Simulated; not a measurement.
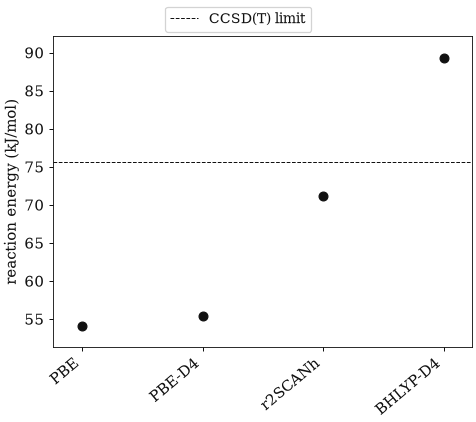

Electronic reaction energy of Si₂H₄O ([SiH]O[SiH3]) [singlet] + GeH₄ ([GeH4]) → GeSiH₆ ([SiH3][GeH3]) + SiH₂O (O[SiH]) [singlet] (SMILES in brackets) at several levels (functionals in def2-TZVPP unless a basis is named), isolated molecules at PBE0-D4 triple-zeta geometries, minima by their frequencies, no zero-point or thermal terms. The line is frozen-core CCSD(T) at the basis limit (MP2 extrapolated from triple and quadruple zeta, plus CCSD(T) less MP2 in a smaller set). No dispersion term is added to PBE and r2SCANh.

What do zero-point energy and temperature add?

Zero-point change 6.3 kJ/mol; at 298.15 K and 1 bar the CCSD(T) limit plus thermal terms gives an enthalpy of reaction of 81.6 and a free energy of 78.4 kJ/mol (harmonic PBE0-D4 modes, ideal gas).

Which level comes closest to the line (CCSD(T) limit), and which misses most?

Closest r2SCANh (71.1 kJ/mol), against 75.6 kJ/mol; farthest PBE (54.1 kJ/mol).

Caveats: no scalar relativity up to krypton; outer-core shells are correlated without core-valence functions, which makes the correlated values less sure.
